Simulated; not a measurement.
SiNH$_{5}$ClO$_{2}$: geometry relaxation (part 3 of 3)

SiNH$_{5}$ClO$_{2}$, multiplicity 2; UHF/def2-SVP. The run did not end well. It belongs to a series of runs on one base structure; here: end point A relaxed.

Geometry of the input (Å):
```
Si -0.1040  -0.1438  -0.1452
Cl -0.0590  -0.2909  1.9606
O  1.4268  -0.1716  -0.6803
H  2.1353  -0.4680  -0.1291
O  -0.7559  1.2732  -0.6040
H  -1.6911  1.4062  -0.5908
H  -0.9019  -1.2774  -0.6171
N  0.3802  -0.2599  4.8690
H  -0.6211  -0.4347  4.8707
H  0.4473  0.7345  4.6732
```

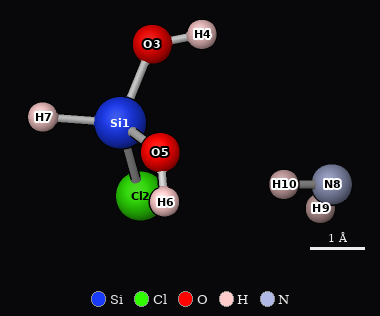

Figure 1. The geometry at step 37 of the log (ball-and-stick view, seen at a tilt; atoms are numbered from 1 in the order of the input).

**Trajectory as extended XYZ, continued**
```
10
Properties=species:S:1:pos:R:3:forces:R:3 step=23 energy=-25992.85201
Si   -0.1632   -0.3046   -0.3206   -0.0110  -0.0205  -0.0040
Cl   -0.6141   -0.5117    1.7012   -0.0033   0.0081  -0.0071
O     1.4242   -0.5040   -0.5871    0.0118   0.0103   0.0097
H     2.0485    0.1736   -0.3765   -0.0079  -0.0041  -0.0027
O    -0.5907    1.2053   -0.7653    0.0013  -0.0038   0.0126
H    -1.3638    1.6308   -0.4297    0.0021   0.0029  -0.0001
H    -0.8842   -1.3608   -1.0203    0.0031   0.0051  -0.0101
N     0.2572    0.2568    5.4563   -0.0404  -0.0856  -0.1035
H    -0.2780   -0.6094    5.4886    0.0598   0.0966   0.0077
H     0.4209    0.3916    4.4605   -0.0155  -0.0090   0.0974
10
Properties=species:S:1:pos:R:3:forces:R:3 step=24 energy=-25992.85197 accepted=F
Si   -0.1644   -0.3049   -0.3225   -0.0015  -0.0181  -0.0095
Cl   -0.6173   -0.5107    1.6988   -0.0077   0.0099  -0.0021
O     1.4236   -0.5026   -0.5858    0.0029  -0.0097   0.0025
H     2.0471    0.1735   -0.3702    0.0072   0.0123   0.0009
O    -0.5938    1.2040   -0.7692    0.1014  -0.0695  -0.0230
H    -1.3587    1.6305   -0.4222   -0.1068   0.0711   0.0421
H    -0.8823   -1.3625   -1.0226    0.0005   0.0021  -0.0126
N     0.2600    0.2568    5.4537   -0.0362  -0.0748  -0.0854
H    -0.2767   -0.6081    5.4896    0.0562   0.0893   0.0020
H     0.4192    0.3916    4.4575   -0.0161  -0.0126   0.0852
10
Properties=species:S:1:pos:R:3:forces:R:3 step=25 energy=-25992.85238
Si   -0.1637   -0.3061   -0.3215    0.0014   0.0063   0.0019
Cl   -0.6159   -0.5101    1.7001   -0.0078  -0.0062  -0.0042
O     1.4244   -0.5043   -0.5856    0.0036  -0.0023   0.0034
H     2.0477    0.1742   -0.3755   -0.0044   0.0019   0.0005
O    -0.5902    1.2047   -0.7639   -0.0050  -0.0002   0.0019
H    -1.3635    1.6301   -0.4283    0.0071  -0.0003  -0.0011
H    -0.8835   -1.3606   -1.0247    0.0011  -0.0012  -0.0038
N     0.2584    0.2567    5.4550   -0.0038  -0.0147  -0.0197
H    -0.2762   -0.6072    5.4908    0.0088   0.0139   0.0106
H     0.4192    0.3901    4.4606   -0.0011   0.0027   0.0106
10
Properties=species:S:1:pos:R:3:forces:R:3 step=26 energy=-25992.85336
Si   -0.1663   -0.3069   -0.3321    0.0053   0.0037   0.0080
Cl   -0.6542   -0.5326    1.6793   -0.0047  -0.0035  -0.0050
O     1.4264   -0.5013   -0.5714   -0.0123  -0.0111   0.0019
H     2.0451    0.1765   -0.3465    0.0003   0.0077   0.0032
O    -0.5861    1.2085   -0.7655    0.0007  -0.0063  -0.0001
H    -1.3612    1.6322   -0.4324   -0.0007   0.0041   0.0003
H    -0.8745   -1.3550   -1.0566    0.0071   0.0041  -0.0074
N     0.3029    0.2593    5.4482   -0.0376  -0.0579  -0.1461
H    -0.2568   -0.5859    5.5458    0.0547   0.0793  -0.0044
H     0.3815    0.3726    4.4383   -0.0128  -0.0200   0.1495
10
Properties=species:S:1:pos:R:3:forces:R:3 step=27 energy=-25992.85359
Si   -0.1706   -0.3081   -0.3419    0.0213   0.0033   0.0074
Cl   -0.7063   -0.5624    1.6548    0.0002  -0.0004  -0.0213
O     1.4279   -0.4976   -0.5474   -0.0279  -0.0113   0.0068
H     2.0403    0.1797   -0.3040   -0.0058   0.0041   0.0038
O    -0.5812    1.2132   -0.7641    0.0115  -0.0204   0.0020
H    -1.3585    1.6349   -0.4345   -0.0158   0.0135   0.0042
H    -0.8608   -1.3465   -1.0979    0.0120   0.0103   0.0003
N     0.3486    0.2689    5.4276   -0.1249  -0.1508  -0.2855
H    -0.2272   -0.5553    5.6076    0.1335   0.1872  -0.0458
H     0.3445    0.3406    4.4068   -0.0040  -0.0354   0.3282
10
Properties=species:S:1:pos:R:3:forces:R:3 step=28 energy=-25992.85573
Si   -0.1703   -0.3070   -0.3407    0.0259   0.0106  -0.0044
Cl   -0.7148   -0.5658    1.6520   -0.0100  -0.0044  -0.0027
O     1.4289   -0.4958   -0.5390   -0.0250  -0.0163   0.0009
H     2.0397    0.1816   -0.2924    0.0024   0.0106   0.0073
O    -0.5797    1.2149   -0.7617    0.0178  -0.0240  -0.0012
H    -1.3575    1.6361   -0.4332   -0.0226   0.0179   0.0067
H    -0.8560   -1.3439   -1.1019    0.0048   0.0035  -0.0055
N     0.3698    0.2670    5.4031   -0.0607  -0.0591  -0.1181
H    -0.2154   -0.5335    5.6340    0.0536   0.0669  -0.0100
H     0.3120    0.3139    4.3870    0.0140  -0.0056   0.1270
10
Properties=species:S:1:pos:R:3:forces:R:3 step=29 energy=-25992.85693
Si   -0.1749   -0.3057   -0.3440    0.0088   0.0011  -0.0094
Cl   -0.7642   -0.5926    1.6319   -0.0046   0.0021   0.0015
O     1.4278   -0.4941   -0.5107   -0.0056  -0.0006   0.0087
H     2.0336    0.1807   -0.2450   -0.0055   0.0008   0.0027
O    -0.5748    1.2215   -0.7552    0.0100  -0.0206   0.0091
H    -1.3582    1.6403   -0.4363   -0.0107   0.0114   0.0027
H    -0.8443   -1.3328   -1.1321    0.0027   0.0030  -0.0125
N     0.3590    0.3090    5.3747   -0.1069  -0.1722  -0.1801
H    -0.1692   -0.5131    5.6674    0.0916   0.1409  -0.0164
H     0.3221    0.2543    4.3563    0.0203   0.0341   0.1937
10
Properties=species:S:1:pos:R:3:forces:R:3 step=30 energy=-25992.85844
Si   -0.1789   -0.3061   -0.3466    0.0135   0.0101  -0.0045
Cl   -0.8053   -0.6154    1.6146   -0.0056  -0.0030  -0.0025
O     1.4268   -0.4935   -0.4845   -0.0045  -0.0002   0.0069
H     2.0274    0.1791   -0.2016   -0.0094  -0.0018   0.0022
O    -0.5698    1.2265   -0.7461    0.0056  -0.0212   0.0069
H    -1.3575    1.6430   -0.4344   -0.0067   0.0095   0.0019
H    -0.8333   -1.3226   -1.1609    0.0028   0.0033  -0.0071
N     0.3611    0.3327    5.3401   -0.1089  -0.2026  -0.0546
H    -0.1285   -0.4894    5.6971    0.1114   0.1878  -0.0757
H     0.3148    0.2130    4.3293    0.0017   0.0181   0.1267
10
Properties=species:S:1:pos:R:3:forces:R:3 step=31 energy=-25992.86004
Si   -0.1825   -0.3078   -0.3496    0.0243   0.0111   0.0054
Cl   -0.8477   -0.6446    1.5954   -0.0020  -0.0049  -0.0222
O     1.4262   -0.4928   -0.4572   -0.0084   0.0099   0.0108
H     2.0207    0.1765   -0.1533   -0.0245  -0.0160  -0.0033
O    -0.5650    1.2311   -0.7333   -0.0098  -0.0173   0.0097
H    -1.3581    1.6438   -0.4298    0.0068   0.0022  -0.0030
H    -0.8204   -1.3115   -1.1937    0.0097   0.0122   0.0085
N     0.3902    0.3395    5.3091   -0.1132  -0.1956  -0.0535
H    -0.0959   -0.4622    5.7144    0.1111   0.1833  -0.0970
H     0.2891    0.1954    4.3052    0.0061   0.0151   0.1447
10
Properties=species:S:1:pos:R:3:forces:R:3 step=33 energy=-25992.86277
Si   -0.1855   -0.3078   -0.3455    0.0435   0.0128   0.0048
Cl   -0.9182   -0.6979    1.5650   -0.0100  -0.0081  -0.0193
O     1.4261   -0.4909   -0.4015   -0.0186   0.0125   0.0090
H     2.0091    0.1698   -0.0585   -0.0262  -0.0192  -0.0035
O    -0.5548    1.2412   -0.6997   -0.0190  -0.0164   0.0096
H    -1.3578    1.6463   -0.4121    0.0127   0.0003  -0.0046
H    -0.7936   -1.2879   -1.2381    0.0099   0.0135   0.0095
N     0.4519    0.3468    5.2125   -0.1838  -0.2319  -0.1814
H    -0.0150   -0.3922    5.7403    0.1062   0.1627  -0.0954
H     0.1944    0.1401    4.2446    0.0855   0.0738   0.2713
10
Properties=species:S:1:pos:R:3:forces:R:3 step=34 energy=-25992.86469
Si   -0.1860   -0.3075   -0.3462    0.0254  -0.0020   0.0011
Cl   -0.9407   -0.7143    1.5524   -0.0018   0.0015  -0.0135
O     1.4260   -0.4891   -0.3881   -0.0220   0.0117   0.0119
H     2.0049    0.1698   -0.0352   -0.0181  -0.0141  -0.0002
O    -0.5540    1.2432   -0.6942   -0.0117  -0.0148   0.0125
H    -1.3598    1.6459   -0.4112    0.0088   0.0010  -0.0033
H    -0.7849   -1.2826   -1.2501    0.0120   0.0134  -0.0003
N     0.4790    0.3355    5.1934   -0.1194  -0.1429  -0.0203
H    -0.0092   -0.3693    5.7461    0.0873   0.1218  -0.0887
H     0.1812    0.1360    4.2400    0.0395   0.0245   0.1009
10
Properties=species:S:1:pos:R:3:forces:R:3 step=35 energy=-25992.86479
Si   -0.1863   -0.3075   -0.3462    0.0247  -0.0016   0.0020
Cl   -0.9427   -0.7145    1.5516   -0.0027   0.0013  -0.0124
O     1.4258   -0.4892   -0.3864   -0.0211   0.0105   0.0105
H     2.0042    0.1696   -0.0326   -0.0167  -0.0128   0.0004
O    -0.5539    1.2432   -0.6943   -0.0111  -0.0148   0.0119
H    -1.3598    1.6460   -0.4120    0.0081   0.0013  -0.0031
H    -0.7842   -1.2825   -1.2508    0.0116   0.0128  -0.0010
N     0.4802    0.3353    5.1923   -0.1160  -0.1386  -0.0183
H    -0.0079   -0.3685    5.7460    0.0851   0.1184  -0.0864
H     0.1813    0.1355    4.2395    0.0383   0.0235   0.0965
10
Properties=species:S:1:pos:R:3:forces:R:3 step=36 energy=-25992.86855
Si   -0.2027   -0.3084   -0.3320    0.0114  -0.0523   0.0427
Cl   -1.1063   -0.7531    1.4986    0.0760   0.0372  -0.0994
O     1.4098   -0.4939   -0.2567   -0.0592   0.0691   0.0616
H     1.9612    0.1547    0.1580   -0.0707  -0.0693  -0.0427
O    -0.5434    1.2485   -0.6780   -0.0362   0.0132   0.0367
H    -1.3637    1.6522   -0.4393    0.0412  -0.0198  -0.0108
H    -0.7361   -1.2620   -1.3000    0.0397   0.0236   0.0289
N     0.5248    0.3641    5.0959   -0.0089  -0.0407   0.0799
H     0.0866   -0.3306    5.6974    0.0358   0.0604  -0.0600
H     0.2267    0.0960    4.1632   -0.0291  -0.0213  -0.0368
10
Properties=species:S:1:pos:R:3:forces:R:3 step=37 energy=-25992.87090
Si   -0.2133   -0.3083   -0.3156    0.1483  -0.0500   0.1165
Cl   -1.1904   -0.7528    1.4797    0.0688   0.0260  -0.1498
O     1.3964   -0.4968   -0.1601   -0.1299   0.1177   0.0479
H     1.9274    0.1468    0.2905   -0.1231  -0.1178  -0.0813
O    -0.5359    1.2507   -0.6685   -0.0931   0.0383   0.0326
H    -1.3641    1.6571   -0.4606    0.0902  -0.0449  -0.0205
H    -0.7004   -1.2550   -1.3162    0.0397   0.0322   0.0725
N     0.5846    0.3536    4.9940   -0.1158  -0.1363  -0.0854
H     0.1621   -0.2880    5.6638    0.0562   0.0888  -0.0968
H     0.1902    0.0601    4.1000    0.0587   0.0459   0.1643
10
Properties=species:S:1:pos:R:3:forces:R:3 step=38 energy=-25992.87223
Si   -0.2116   -0.3044   -0.3012    0.1087  -0.0756   0.0725
Cl   -1.2151   -0.7615    1.4728    0.0403   0.0319  -0.0874
O     1.3941   -0.4929   -0.1250   -0.0966   0.0988   0.0360
H     1.9183    0.1484    0.3350   -0.0891  -0.0904  -0.0582
O    -0.5319    1.2546   -0.6553   -0.0725   0.0279   0.0306
H    -1.3627    1.6593   -0.4564    0.0677  -0.0333  -0.0159
H    -0.6844   -1.2534   -1.3056    0.0378   0.0408   0.0398
N     0.6241    0.3281    4.9222   -0.3367  -0.3082  -0.1059
H     0.1907   -0.2461    5.6504    0.1495   0.1933  -0.2299
H     0.1351    0.0354    4.0702    0.1910   0.1149   0.3183
10
Properties=species:S:1:pos:R:3:forces:R:3 step=39 energy=-25992.87576
Si   -0.2110   -0.3048   -0.2950    0.1048  -0.0455   0.0909
Cl   -1.2361   -0.7691    1.4662    0.0461   0.0183  -0.1129
O     1.3925   -0.4894   -0.1003   -0.0928   0.0832   0.0314
H     1.9092    0.1493    0.3718   -0.0864  -0.0879  -0.0520
O    -0.5307    1.2561   -0.6418   -0.0708   0.0326   0.0187
H    -1.3651    1.6568   -0.4508    0.0628  -0.0301  -0.0135
H    -0.6676   -1.2453   -1.3148    0.0293   0.0285   0.0561
N     0.6561    0.2960    4.8670   -0.2242  -0.1872   0.0873
H     0.2103   -0.1970    5.6440    0.1388   0.1438  -0.2027
H     0.0991    0.0150    4.0608    0.0925   0.0443   0.0968
10
Properties=species:S:1:pos:R:3:forces:R:3 step=40 energy=-25992.87685
Si   -0.2098   -0.3052   -0.2917    0.0906  -0.0465   0.0655
Cl   -1.2350   -0.7799    1.4655    0.0430   0.0151  -0.0964
O     1.3935   -0.4918   -0.1015   -0.0855   0.0715   0.0354
H     1.9110    0.1426    0.3748   -0.0728  -0.0742  -0.0426
O    -0.5296    1.2575   -0.6293   -0.0615   0.0351   0.0174
H    -1.3639    1.6570   -0.4359    0.0545  -0.0257  -0.0113
H    -0.6669   -1.2395   -1.3165    0.0243   0.0235   0.0500
N     0.6494    0.3043    4.8547   -0.1797  -0.1559   0.0772
H     0.2146   -0.1912    5.6349    0.1136   0.1212  -0.1702
H     0.0934    0.0137    4.0521    0.0735   0.0358   0.0751
10
Properties=species:S:1:pos:R:3:forces:R:3 step=41 energy=-25992.88426
Si   -0.2082   -0.3082   -0.2509   -0.0354  -0.0275  -0.0488
Cl   -1.2901   -0.8913    1.4373    0.0489   0.0321  -0.0616
O     1.3859   -0.5064   -0.0282    0.0740   0.1215   0.1448
H     1.8869    0.0884    0.5148   -0.1008  -0.1202  -0.0991
O    -0.5218    1.2729   -0.5066   -0.0006  -0.0572   0.0243
H    -1.3634    1.6576   -0.3202   -0.0024   0.0021   0.0008
H    -0.6281   -1.1854   -1.3414    0.0124   0.0519   0.0574
N     0.6636    0.3329    4.6901    0.0394   0.0135   0.0953
H     0.2315   -0.1033    5.5017    0.0249   0.0287  -0.0780
H     0.1004    0.0104    3.9106   -0.0604  -0.0450  -0.0352
10
Properties=species:S:1:pos:R:3:forces:R:3 step=42 energy=-25992.88971
Si   -0.2073   -0.3086   -0.2130   -0.0491   0.0516  -0.0162
Cl   -1.3507   -0.9638    1.4112    0.0542   0.0349  -0.1187
O     1.3754   -0.5157    0.0711    0.1843   0.2101   0.2628
H     1.8505    0.0459    0.6759   -0.2131  -0.2281  -0.2413
O    -0.5118    1.2859   -0.4058   -0.0084  -0.1653   0.0086
H    -1.3631    1.6585   -0.2393    0.0009   0.0052   0.0008
H    -0.5814   -1.1379   -1.3609    0.0232   0.0954   0.1240
N     0.6671    0.3677    4.4982   -0.2311  -0.2235   0.1067
H     0.3127   -0.0110    5.3821    0.1113   0.1330  -0.3761
H     0.0652   -0.0535    3.7877    0.1277   0.0867   0.2494
10
Properties=species:S:1:pos:R:3:forces:R:3 step=43 energy=-25992.88592 accepted=F
Si   -0.1989   -0.3045   -0.1787   -0.1076   0.0713  -0.0456
Cl   -1.3938   -1.0335    1.3782    0.0667   0.0654  -0.1299
O     1.3741   -0.5154    0.1439    0.2196   0.2145   0.3130
H     1.8250    0.0176    0.7928   -0.2189  -0.2390  -0.2583
O    -0.5060    1.2970   -0.3204    0.0024  -0.2432   0.0154
H    -1.3652    1.6563   -0.1673   -0.0144   0.0127   0.0008
H    -0.5365   -1.0938   -1.3673    0.0324   0.1207   0.1397
N     0.7035    0.3226    4.3119   -0.9328  -0.5611   0.2507
H     0.3998    0.1233    5.2839    0.2583   0.1714  -0.8871
H    -0.0453   -0.1022    3.7303    0.6944   0.3872   0.6013
10
Properties=species:S:1:pos:R:3:forces:R:3 step=45 energy=-25992.91038
Si   -0.2035   -0.3018   -0.1809    0.0378   0.0306   0.0243
Cl   -1.4182   -0.9910    1.3691   -0.0100  -0.0032  -0.0324
O     1.3642   -0.5069    0.1763   -0.0128  -0.0064   0.0015
H     1.8009    0.0376    0.8148   -0.0148  -0.0072   0.0299
O    -0.5110    1.2905   -0.3605   -0.0397  -0.0298  -0.0052
H    -1.3726    1.6528   -0.2274    0.0161   0.0048  -0.0023
H    -0.5197   -1.1061   -1.3565    0.0074   0.0151   0.0254
N     0.7121    0.3157    4.3300   -0.3449  -0.2362   0.1030
H     0.4240    0.0884    5.2857    0.1316   0.0992  -0.3071
H    -0.0194   -0.1116    3.7566    0.2293   0.1330   0.1631
10
Properties=species:S:1:pos:R:3:forces:R:3 step=46 energy=-25992.92571
Si   -0.1999   -0.2939   -0.1511    0.0192  -0.0563   0.0165
Cl   -1.4842   -1.0246    1.3265    0.0407   0.0499  -0.0308
O     1.3539   -0.4973    0.2657   -0.0183   0.0906   0.0947
H     1.7597    0.0315    0.9409   -0.0831  -0.0930  -0.0474
O    -0.5130    1.2979   -0.3241   -0.0522  -0.0181   0.0226
H    -1.3822    1.6523   -0.2196    0.0329  -0.0077  -0.0070
H    -0.4703   -1.0867   -1.3470    0.0441   0.0410   0.0198
N     0.7509    0.2603    4.1988   -0.5597  -0.2558   0.3339
H     0.5075    0.1661    5.1954    0.2038   0.0808  -0.5909
H    -0.0659   -0.1381    3.7218    0.3726   0.1687   0.1887
10
Properties=species:S:1:pos:R:3:forces:R:3 step=47 energy=-25992.94114
Si   -0.1971   -0.2910   -0.1263    0.1645   0.0397   0.1937
Cl   -1.5262   -1.0187    1.3132   -0.0178  -0.0365  -0.1058
O     1.3365   -0.4921    0.3651   -0.0270   0.1034   0.0420
H     1.7012    0.0175    1.0794   -0.1388  -0.1218  -0.0636
O    -0.5134    1.3015   -0.2860   -0.0899   0.0270  -0.0549
H    -1.3898    1.6482   -0.2173    0.0718  -0.0246  -0.0019
H    -0.4014   -1.0610   -1.3514   -0.0016   0.0150   0.0851
N     0.7367    0.2455    4.0381   -0.8765  -0.4461   0.7060
H     0.6461    0.2321    5.0752    0.1354   0.0368  -1.0755
H    -0.1358   -0.2146    3.7173    0.7801   0.4071   0.2749
10
Properties=species:S:1:pos:R:3:forces:R:3 step=48 energy=-25992.97981
Si   -0.1892   -0.2760   -0.0904    0.0865  -0.1095   0.1081
Cl   -1.5796   -1.0509    1.2644    0.0152   0.0668  -0.0227
O     1.3278   -0.4755    0.4456   -0.0902   0.0621  -0.0553
H     1.6631    0.0240    1.1782   -0.0864  -0.0615   0.1037
O    -0.5074    1.3143   -0.2674   -0.0640   0.0075   0.0182
H    -1.3862    1.6578   -0.2260    0.0321  -0.0163  -0.0043
H    -0.3613   -1.0533   -1.3130    0.0557   0.0410  -0.0201
N     0.7255    0.1775    3.9108   -0.7543  -0.2218   0.8368
H     0.7656    0.3084    4.9416    0.0291  -0.1095  -1.0325
H    -0.2016   -0.2588    3.7634    0.7762   0.3413   0.0680
10
Properties=species:S:1:pos:R:3:forces:R:3 step=49 energy=-25993.03029
Si   -0.1864   -0.2767   -0.0641    0.1754   0.0384   0.2487
Cl   -1.6273   -1.0482    1.2385   -0.0221  -0.0361  -0.0864
O     1.3016   -0.4745    0.5479   -0.0427   0.0473  -0.0797
H     1.5824   -0.0062    1.3254   -0.1610  -0.0792   0.0647
O    -0.5096    1.3148   -0.2225   -0.0739   0.0478  -0.0687
H    -1.3927    1.6497   -0.2211    0.0500  -0.0261   0.0041
H    -0.2835   -1.0221   -1.3164   -0.0008   0.0030   0.0510
N     0.6987    0.1996    3.7734   -0.5785  -0.3458   0.8683
H     0.8783    0.3360    4.7854   -0.0774  -0.0627  -0.9164
H    -0.2049   -0.3048    3.7606    0.7311   0.4135  -0.0855
10
Properties=species:S:1:pos:R:3:forces:R:3 step=50 energy=-25993.06839
Si   -0.1861   -0.2694   -0.0273    0.3574  -0.0284   0.2549
Cl   -1.6892   -1.0700    1.1870   -0.0128  -0.0257  -0.0843
O     1.2683   -0.4602    0.6662   -0.1086   0.1892  -0.0001
H     1.4833   -0.0308    1.4939   -0.2279  -0.2713  -0.1520
O    -0.5189    1.3213   -0.1799   -0.1614   0.1003  -0.0634
H    -1.4064    1.6450   -0.2224    0.1132  -0.0528  -0.0027
H    -0.2062   -0.9947   -1.2995   -0.0180   0.0358   0.1246
N     0.7689    0.1010    3.6498   -0.9002   0.0357   1.1880
H     0.9375    0.4056    4.6288    0.0653  -0.2424  -0.9895
H    -0.1947   -0.2804    3.7105    0.8930   0.2597  -0.2754
```

**What the run reported**

- outcome: not converged
- wall time: 1.7 min (CPU time 3.3 min)
- peak memory: 0.27 GiB

**Diagnosis**

The run did not converge: “geometry relaxation did not converge after 50 steps: max|allowed force component| = 1.19e0 eV/Å (threshold 3.0e-2). Raise `relax.max_steps` over both its present limit and 50, loosen `relax.f_tol`, or start from a geometry closer to equilibrium …” Its last values aren't those of a finished run.

Hardware used: 2 threads of Arm Neoverse V1. The host was shared with other jobs. The program was a development build.
